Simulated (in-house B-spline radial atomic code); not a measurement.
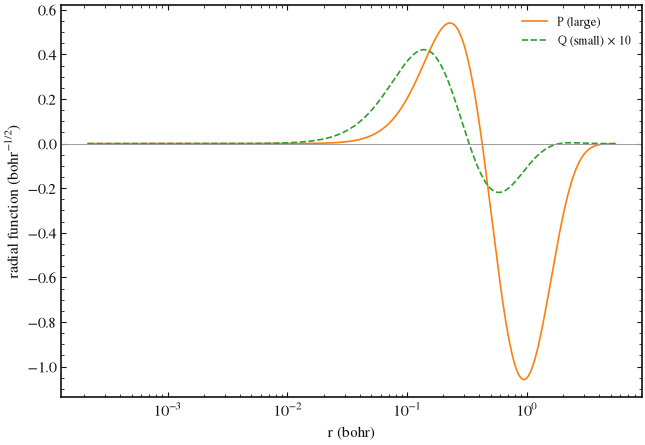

The neptunium ion Np⁹⁺ in the configuration [Xe] 4f14 5d10 5f1 6s2 6p3 (open shells shared over both j by 2j + 1). Level of theory: Dirac-Hartree-Fock, average of configuration, Fermi nucleus, basis-set limit. Computed with an in-house B-spline radial code.

The plot shows the large and small radial components of the 5f5/2 spinor.

Question: Describe it and give its main numbers.

Answer: The spinor has κ = 3: the large component has l = 3 and 1 radial node (r = 0.422 bohr), the small one has l = 2. The small component carries 0.046 % of the norm; ⟨r⟩ = 1.09 bohr and the eigenvalue is −129.8 eV.

Time and hardware: a run of the calculation behind this took 1.8 s of wall time on one thread (processor not recorded).
